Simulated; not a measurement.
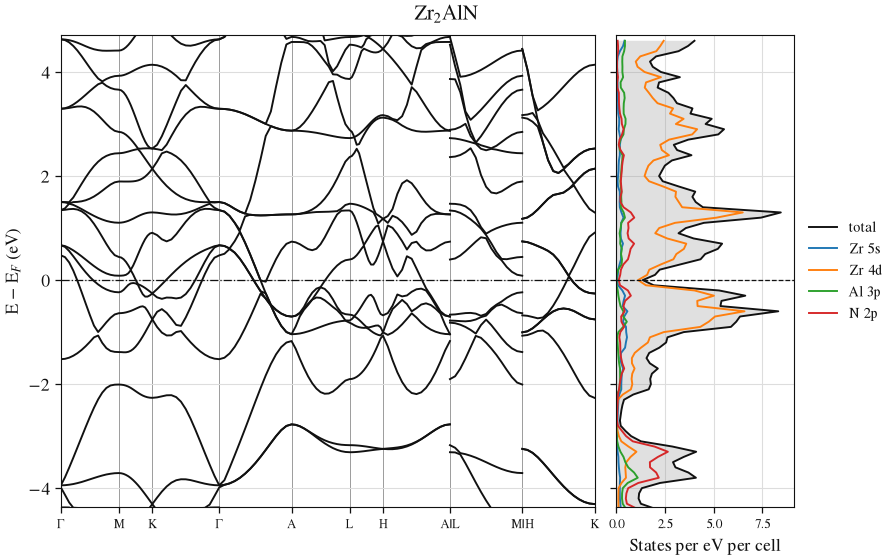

Band structure and density of states of Zr2AlN, space group P6/mmm (No. 191), 4 atoms in the cell. Computed with an electronic-structure code: DFT PBE, scalar-relativistic, plane waves, PAW, no spin polarisation, 12×12×14 k mesh, 420 eV cutoff. Energies are counted from the Fermi level. The partial curves are projected on Löwdin-orthogonalised atomic shells.

A metal: bands cross the Fermi level along this path. At H the nearest levels lie 0.68 eV below and 0.74 eV above the Fermi level. The density of states at the Fermi level isn't well fixed here: it changes fast, and within 0.3 eV it runs from 1.4 to 6.6 per eV and cell.

The structure is an invented one, so it need not be a known or stable phase.

Cost: a run of the PBE single point behind this (4 atoms in its input) took 35 s of wall time on one thread of AMD EPYC 9R45 (Zen 5), with a peak memory of 0.63 GiB. The host was shared, and the program was a development build.
